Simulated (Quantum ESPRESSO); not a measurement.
# BAs, zinc blende or diamond type, strained in the (001) plane, stepped through biaxial strain in the plane, part 2 of 6

Aim: how the results for BAs, zinc blende or diamond type, strained in the (001) plane change with biaxial strain in the plane.

Quantum ESPRESSO 7.5; plane-wave DFT, PBE, GBRV ultrasoft pseudopotentials.

So far. Step 2 (Variable-cell relaxation of the reference):  The last row is no step: it is a fresh SCF in the final cell with a new plane-wave basis, +0 meV from the row before.

## 3. Relaxing cell and ions, -4 %

What the set-up leaves free in this member is relaxed.

Contents of m0.relax.in:

```
&control
  prefix = 'm0.relax'
  outdir = './out'
  pseudo_dir = './pseudo'
  nstep = 40
  forc_conv_thr = 0.001
  calculation = 'vc-relax'
/
&system
  ibrav = 0
  nat = 4
  ntyp = 2
  ecutwfc = 50
  ecutrho = 250
  occupations = 'fixed'
/
&electrons
  conv_thr = 1e-10
  mixing_beta = 0.6
  electron_maxstep = 120
/
&ions
/
&cell
  cell_dofree = 'z'
  press_conv_thr = 0.3
/
ATOMIC_SPECIES
  B   10.8100  b_pbe_v1.4.uspp.F.UPF
  As  74.9216  as_pbe_v1.uspp.F.UPF
CELL_PARAMETERS angstrom
  3.27122302944000 0.00000000000000 0.00000000000000
  0.00000000000000 3.27122302944000 0.00000000000000
  0.00000000000000 0.00000000000000 4.81829167200000
ATOMIC_POSITIONS crystal
  B   0.000000000000 0.000000000000 0.000000000000
  As  0.500000000000 0.000000000000 0.250000321600
  B   0.500000000000 0.500000000000 0.500000000000
  As  0.000000000000 0.500000000000 0.749999678400
K_POINTS automatic
  8 8 6 0 0 0
```

Run with:

```console
> OMP_NUM_THREADS=1 mpirun -n 4 pw.x -nk 4 -in m0.relax.in > m0.relax.out
```

Log:

```text
[banner, memory and clock lines left out]
Program PWSCF v.7.5 starts
[citation notice left out]

[...]
Message from routine setup:
[...]
bravais-lattice index     =            0
     lattice parameter (alat)  =       6.1817  a.u.
     unit-cell volume          =     347.9445 (a.u.)^3
     number of atoms/cell      =            4
     number of atomic types    =            2
     number of electrons       =        16.00
     number of Kohn-Sham states=            8
     kinetic-energy cutoff     =      50.0000  Ry
     charge density cutoff     =     250.0000  Ry
     scf convergence threshold =      1.0E-10
     mixing beta               =       0.6000
     number of iterations used =            8  plain     mixing
     energy convergence thresh.=      1.0E-04
     force convergence thresh. =      1.0E-03
     press convergence thresh. =      3.0E-01
     Exchange-correlation= SLA  PW   PBE  PBE
                           (   1   4   3   4   0   0   0)
     nstep                     =           40

[...]
PseudoPot. # 1 for B  read from file:
     ./pseudo/b_pbe_v1.4.uspp.F.UPF
     Pseudo is Ultrasoft + core correction, Zval =  3.0
     Generated by new atomic code, or converted to UPF format
     Using radial grid of  781 points,  4 beta functions with:
                l(1) =   0
                l(2) =   0
                l(3) =   1
                l(4) =   1
     Q(r) pseudized with  8 coefficients,  rinner =    1.100   1.100   1.100

     PseudoPot. # 2 for As read from file:
     ./pseudo/as_pbe_v1.uspp.F.UPF
     Pseudo is Ultrasoft + core correction, Zval =  5.0
     Generated by new atomic code, or converted to UPF format
     Using radial grid of  875 points,  6 beta functions with:
                l(1) =   0
                l(2) =   0
                l(3) =   1
                l(4) =   1
                l(5) =   2
                l(6) =   2
     Q(r) pseudized with  8 coefficients,  rinner =    1.300   1.300   1.300
                                                       1.300   1.300

     atomic species   valence    mass     pseudopotential
     B                 3.00    10.81000     B ( 1.00)
     As                5.00    74.92160     As( 1.00)

      8 Sym. Ops. (no inversion) found

[...]
number of k points=    60
[...]
Dense  grid:    23241 G-vectors     FFT dimensions: (  32,  32,  45)

     Smooth grid:    16625 G-vectors     FFT dimensions: (  27,  27,  45)

     Initial potential from superposition of free atoms

     starting charge      15.9989, renormalised to      16.0000
     Starting wfcs are   16 randomized atomic wfcs

     per-process dynamical memory:    27.0 Mb

     Self-consistent Calculation

     iteration #  1     ecut=    50.00 Ry     beta= 0.60
     Davidson diagonalization with overlap
     ethr =  1.00E-02,  avg # of iterations =  2.0

     total energy              =     -93.24886528 Ry
     estimated scf accuracy    <       0.31765955 Ry

     iteration #  2     ecut=    50.00 Ry     beta= 0.60
[...]
total energy              =     -93.31771140 Ry
     estimated scf accuracy    <       0.01775071 Ry

     iteration #  3     ecut=    50.00 Ry     beta= 0.60
[...]
total energy              =     -93.31832501 Ry
     estimated scf accuracy    <       0.00324574 Ry

     iteration #  4     ecut=    50.00 Ry     beta= 0.60
[...]
total energy              =     -93.31971220 Ry
     estimated scf accuracy    <       0.00123835 Ry

     iteration #  5     ecut=    50.00 Ry     beta= 0.60
[...]
total energy              =     -93.31919743 Ry
     estimated scf accuracy    <       0.00072317 Ry

     iteration #  6     ecut=    50.00 Ry     beta= 0.60
[...]
total energy              =     -93.31958624 Ry
     estimated scf accuracy    <       0.00058442 Ry

[...]
iteration # 12     ecut=    50.00 Ry     beta= 0.60
[...]
total energy              =     -93.31951549 Ry
     estimated scf accuracy    <       0.00000044 Ry

     iteration # 13     ecut=    50.00 Ry     beta= 0.60
[...]
total energy              =     -93.31951531 Ry
     estimated scf accuracy    <       0.00000029 Ry

     iteration # 14     ecut=    50.00 Ry     beta= 0.60
[...]
total energy              =     -93.31951541 Ry
     estimated scf accuracy    <       0.00000003 Ry

     iteration # 15     ecut=    50.00 Ry     beta= 0.60
[...]
End of self-consistent calculation

          k = 0.0000 0.0000 0.0000 (  2069 PWs)   bands (ev):

    -6.4988  -2.2606   0.3517   5.3899   5.3899   9.1327   9.5594   9.5594

          k = 0.0000 0.0000 0.1132 (  2057 PWs)   bands (ev):

    -6.3469  -3.0001   1.2995   5.5470   5.5470   8.4437   8.8974   8.8974

[...]
highest occupied level (ev):     9.5594

!    total energy              =     -93.31951541 Ry
     estimated scf accuracy    <          6.6E-11 Ry

     The total energy is the sum of the following terms:
     one-electron contribution =      14.27998379 Ry
     hartree contribution      =       2.40077262 Ry
     xc contribution           =     -69.37936658 Ry
     ewald contribution        =     -40.62090524 Ry

     convergence has been achieved in  15 iterations

     Forces acting on atoms (cartesian axes, Ry/au):

     atom    1 type  1   force =     0.00000000    0.00000000    0.00000000
     atom    2 type  2   force =     0.00000000    0.00000000    0.00000070
     atom    3 type  1   force =     0.00000000    0.00000000    0.00000000
     atom    4 type  2   force =     0.00000000    0.00000000   -0.00000070

     Total force =     0.000001     Total SCF correction =     0.000002
     SCF correction compared to forces is large: reduce conv_thr to get better values

     Computing stress (Cartesian axis) and pressure

          total   stress  (Ry/bohr**3)                   (kbar)     P=      127.30
   0.00107941   0.00000000   0.00000000          158.79        0.00        0.00
   0.00000000   0.00107941   0.00000000            0.00      158.79        0.00
   0.00000000   0.00000000   0.00043736            0.00        0.00       64.34

     BFGS Geometry Optimization
     Energy error            =      1.7E-03 Ry
     Gradient error          =      7.0E-07 Ry/Bohr
     Cell gradient error     =      6.4E+01 kbar

     number of scf cycles    =   1
     number of bfgs steps    =   0

     enthalpy           new  =     -93.3195154146 Ry

     new trust radius        =       0.0407912791 bohr
     new conv_thr            =            1.0E-10 Ry

     new unit-cell volume =    351.74897 a.u.^3 (    52.12382 Ang^3 )
     density =      5.46240 g/cm^3

CELL_PARAMETERS (angstrom)
   3.271223029   0.000000000   0.000000000
   0.000000000   3.271223029   0.000000000
   0.000000000   0.000000000   4.870975269

ATOMIC_POSITIONS (crystal)
B                0.0000000000        0.0000000000        0.0000000000
As               0.5000000000        0.0000000000        0.2500003987
B                0.5000000000        0.5000000000        0.5000000000
As               0.0000000000        0.5000000000        0.7499996013

[...]
NEW-OLD atomic charge density approx. for the potential
     New effective cutoffs (rho, wfc):  249.44   49.98

     per-process dynamical memory:    51.9 Mb

[...]
!    total energy              =     -93.32070228 Ry
[...]
Total force =     0.000003     Total SCF correction =     0.000000
[...]
number of bfgs steps    =   1
[...]
new trust radius        =       0.0305184455 bohr
[...]
!    total energy              =     -93.32097680 Ry
[...]
Total force =     0.000002     Total SCF correction =     0.000000
[...]
number of bfgs steps    =   2
[...]
new trust radius        =       0.0007931045 bohr
[...]
!    total energy              =     -93.32097698 Ry
[...]
Total force =     0.000001     Total SCF correction =     0.000000
[...]
Self-consistent Calculation

     iteration #  1     ecut=    50.00 Ry     beta= 0.60
     Davidson diagonalization with overlap
     ethr =  1.00E-06,  avg # of iterations = 10.2

     total energy              =     -93.24593505 Ry
     estimated scf accuracy    <       0.32293325 Ry

[...]
iteration # 19     ecut=    50.00 Ry     beta= 0.60
[...]
End of self-consistent calculation

          k = 0.0000 0.0000 0.0000 (  2133 PWs)   bands (ev):

    -6.5837  -2.5526   0.1000   5.3338   5.3338   8.7260   9.3611   9.3611

          k = 0.0000 0.0000 0.1110 (  2109 PWs)   bands (ev):

    -6.4381  -3.2421   0.9969   5.4850   5.4850   8.0280   8.7173   8.7173

[...]
highest occupied level (ev):     9.3611

!    total energy              =     -93.32101055 Ry
     estimated scf accuracy    <          1.8E-13 Ry

     The total energy is the sum of the following terms:
     one-electron contribution =      13.94593811 Ry
     hartree contribution      =       2.42512907 Ry
     xc contribution           =     -69.31971565 Ry
     ewald contribution        =     -40.37236207 Ry

     convergence has been achieved in  19 iterations

     Forces acting on atoms (cartesian axes, Ry/au):

     atom    1 type  1   force =     0.00000000    0.00000000    0.00000000
     atom    2 type  2   force =     0.00000000    0.00000000    0.00000088
     atom    3 type  1   force =     0.00000000    0.00000000    0.00000000
     atom    4 type  2   force =     0.00000000    0.00000000   -0.00000088

     Total force =     0.000001     Total SCF correction =     0.000000

     Computing stress (Cartesian axis) and pressure

          total   stress  (Ry/bohr**3)                   (kbar)     P=       93.45
   0.00095310  -0.00000000   0.00000000          140.21       -0.00        0.00
  -0.00000000   0.00095310   0.00000000           -0.00      140.21        0.00
   0.00000000   0.00000000  -0.00000049            0.00        0.00       -0.07

[...]
```

The job ended after 46 s (4 MPI ranks of Intel Xeon Platinum 8259CL at 2.50GHz (Skylake/Cascade Lake), shared host; peak memory 0.35 GiB; 3 min of CPU time).

Step by step:

```csv
step,energy less that of the first step (eV),largest force (eV/Å),volume (Å³)
1,0.0000,0.0000,51.56
2,-0.0161,0.0000,52.12
3,-0.0199,0.0000,52.55
4,-0.0199,0.0000,52.56
5,-0.0203,0.0000,52.56
```

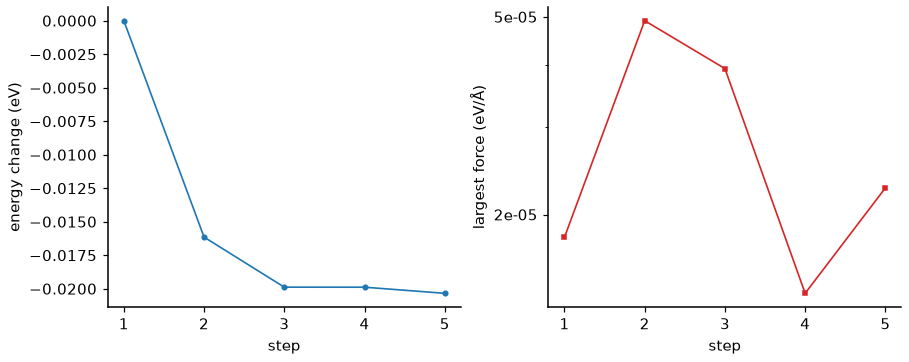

Energy and largest force along the relaxation.

```csv
"conventional cell, symmetrised",before,after,change
a (Å),3.271,3.271,-0.0 %
b (Å),3.271,3.271,-0.0 %
c (Å),4.818,4.912,+1.9 %
volume (Å³/atom),12.89,13.14,+1.9 %
```

The relaxed structure:

```cif
data_structure
_symmetry_space_group_name_H-M 'P 1'
_symmetry_Int_Tables_number 1
_cell_length_a 3.2712
_cell_length_b 3.2712
_cell_length_c 4.9116
_cell_angle_alpha 90.000
_cell_angle_beta 90.000
_cell_angle_gamma 90.000
_cell_volume 52.56
loop_
_atom_site_label
_atom_site_type_symbol
_atom_site_fract_x
_atom_site_fract_y
_atom_site_fract_z
_atom_site_occupancy
B1 B 0.00000 0.00000 0.00000 1
As2 As 0.50000 0.00000 0.25000 1
B3 B 0.50000 0.50000 0.50000 1
As4 As 0.00000 0.50000 0.75000 1
```

 The last row is no step: it is a fresh SCF in the final cell with a new plane-wave basis, -0 meV from the row before.

This step gave:

| Item | Value |
| --- | --- |
| free energy | -1269.6970 eV |
| valence top, on the run's zero | 9.361 eV |

## 4. Self-consistent run, -4 %

The self-consistent run of this member.

Contents of m0.scf.in:

```
&control
  prefix = 'm0.scf'
  outdir = './out'
  pseudo_dir = './pseudo'
  calculation = 'scf'
  tprnfor = .true.
/
&system
  ibrav = 0
  nat = 4
  ntyp = 2
  ecutwfc = 40
  ecutrho = 200
  occupations = 'fixed'
  nbnd = 12
/
&electrons
  conv_thr = 1e-09
  mixing_beta = 0.6
  electron_maxstep = 120
/
ATOMIC_SPECIES
  B   10.8100  b_pbe_v1.4.uspp.F.UPF
  As  74.9216  as_pbe_v1.uspp.F.UPF
CELL_PARAMETERS angstrom
  3.27122302900000 0.00000000000000 0.00000000000000
  0.00000000000000 3.27122302900000 0.00000000000000
  0.00000000000000 0.00000000000000 4.91164007700000
ATOMIC_POSITIONS crystal
  B   0.000000000000 0.000000000000 0.000000000000
  As  0.500000000000 0.000000000000 0.249999846500
  B   0.500000000000 0.500000000000 0.500000000000
  As  0.000000000000 0.500000000000 0.750000153500
K_POINTS automatic
  8 8 6 0 0 0
```

Run with:

```console
> OMP_NUM_THREADS=1 mpirun -n 4 pw.x -nk 4 -in m0.scf.in > m0.scf.out
```

Log:

```text
[banner, memory and clock lines left out]
Program PWSCF v.7.5 starts
[citation notice left out]

[...]
Message from routine setup:
[...]
bravais-lattice index     =            0
     lattice parameter (alat)  =       6.1817  a.u.
     unit-cell volume          =     354.6855 (a.u.)^3
     number of atoms/cell      =            4
     number of atomic types    =            2
     number of electrons       =        16.00
     number of Kohn-Sham states=           12
     kinetic-energy cutoff     =      40.0000  Ry
     charge density cutoff     =     200.0000  Ry
     scf convergence threshold =      1.0E-09
     mixing beta               =       0.6000
     number of iterations used =            8  plain     mixing
     Exchange-correlation= SLA  PW   PBE  PBE
                           (   1   4   3   4   0   0   0)

[...]
PseudoPot. # 1 for B  read from file:
     ./pseudo/b_pbe_v1.4.uspp.F.UPF
     Pseudo is Ultrasoft + core correction, Zval =  3.0
     Generated by new atomic code, or converted to UPF format
     Using radial grid of  781 points,  4 beta functions with:
                l(1) =   0
                l(2) =   0
                l(3) =   1
                l(4) =   1
     Q(r) pseudized with  8 coefficients,  rinner =    1.100   1.100   1.100

     PseudoPot. # 2 for As read from file:
     ./pseudo/as_pbe_v1.uspp.F.UPF
     Pseudo is Ultrasoft + core correction, Zval =  5.0
     Generated by new atomic code, or converted to UPF format
     Using radial grid of  875 points,  6 beta functions with:
                l(1) =   0
                l(2) =   0
                l(3) =   1
                l(4) =   1
                l(5) =   2
                l(6) =   2
     Q(r) pseudized with  8 coefficients,  rinner =    1.300   1.300   1.300
                                                       1.300   1.300

     atomic species   valence    mass     pseudopotential
     B                 3.00    10.81000     B ( 1.00)
     As                5.00    74.92160     As( 1.00)

      8 Sym. Ops. (no inversion) found

[...]
number of k points=    60
[...]
Dense  grid:    16921 G-vectors     FFT dimensions: (  27,  27,  45)

     Smooth grid:    12197 G-vectors     FFT dimensions: (  25,  25,  40)

     Initial potential from superposition of free atoms

     starting charge      15.9989, renormalised to      16.0000
     Starting wfcs are   16 randomized atomic wfcs

     per-process dynamical memory:    21.2 Mb

     Self-consistent Calculation

     iteration #  1     ecut=    40.00 Ry     beta= 0.60
     Davidson diagonalization with overlap
     ethr =  1.00E-02,  avg # of iterations =  2.8

     total energy              =     -93.24913951 Ry
     estimated scf accuracy    <       0.31010699 Ry

     iteration #  2     ecut=    40.00 Ry     beta= 0.60
[...]
total energy              =     -93.31600021 Ry
     estimated scf accuracy    <       0.03122751 Ry

     iteration #  3     ecut=    40.00 Ry     beta= 0.60
[...]
total energy              =     -93.32008130 Ry
     estimated scf accuracy    <       0.00190631 Ry

     iteration #  4     ecut=    40.00 Ry     beta= 0.60
[...]
total energy              =     -93.32047841 Ry
     estimated scf accuracy    <       0.00030896 Ry

     iteration #  5     ecut=    40.00 Ry     beta= 0.60
[...]
total energy              =     -93.32057503 Ry
     estimated scf accuracy    <       0.00001440 Ry

     iteration #  6     ecut=    40.00 Ry     beta= 0.60
[...]
total energy              =     -93.32058643 Ry
     estimated scf accuracy    <       0.00000018 Ry

     iteration #  7     ecut=    40.00 Ry     beta= 0.60
[...]
total energy              =     -93.32058732 Ry
     estimated scf accuracy    <       0.00000007 Ry

     iteration #  8     ecut=    40.00 Ry     beta= 0.60
[...]
total energy              =     -93.32058733 Ry
     estimated scf accuracy    <          2.6E-09 Ry

     iteration #  9     ecut=    40.00 Ry     beta= 0.60
[...]
End of self-consistent calculation

          k = 0.0000 0.0000 0.0000 (  1507 PWs)   bands (ev):

    -6.5832  -2.5516   0.1006   5.3343   5.3343   8.7267   9.3617   9.3617
    11.0111  11.1035  12.3930  12.3930

          k = 0.0000 0.0000 0.1110 (  1519 PWs)   bands (ev):

    -6.4376  -3.2413   0.9976   5.4854   5.4854   8.0288   8.7180   8.7180
    10.8385  11.6242  12.4279  13.2294

[...]
highest occupied, lowest unoccupied level (ev):     9.3617   10.0601

!    total energy              =     -93.32058733 Ry
     estimated scf accuracy    <          2.4E-10 Ry

     The total energy is the sum of the following terms:
     one-electron contribution =      13.94902938 Ry
     hartree contribution      =       2.42517840 Ry
     xc contribution           =     -69.32243302 Ry
     ewald contribution        =     -40.37236209 Ry

     convergence has been achieved in   9 iterations

     Forces acting on atoms (cartesian axes, Ry/au):

     atom    1 type  1   force =     0.00000000    0.00000000    0.00000000
     atom    2 type  2   force =     0.00000000    0.00000000    0.00001786
     atom    3 type  1   force =     0.00000000    0.00000000    0.00000000
     atom    4 type  2   force =     0.00000000    0.00000000   -0.00001786

     Total force =     0.000025     Total SCF correction =     0.000023
     SCF correction compared to forces is large: reduce conv_thr to get better values

[...]
```

Run time: 5.9 s. Hardware: 4 MPI ranks; peak memory 0.29 GiB.

This step gave:

- free energy: -1269.6913 eV
- valence top, on the run's zero: 9.362 eV
- conduction bottom, on the run's zero: 10.06 eV
- gap by band count: 0.6983 eV

[end of part 2 of 6]

[Logs are printed without paths, hosts, clocks, repeated set-up lines and the standing remarks that a program may print on its own settings, such as how far it seeks lower states.]

[Hosts, paths, dates, database ids (printed as entryN), source tags and the programs' standing remarks are cut or masked in the printed files.]

[Maps of the electrostatic potential energy from the unnamed code leave out the sawtooth potential of an applied field or a dipole correction, so their vacuum need not be flat; planar profiles and work functions include it.]
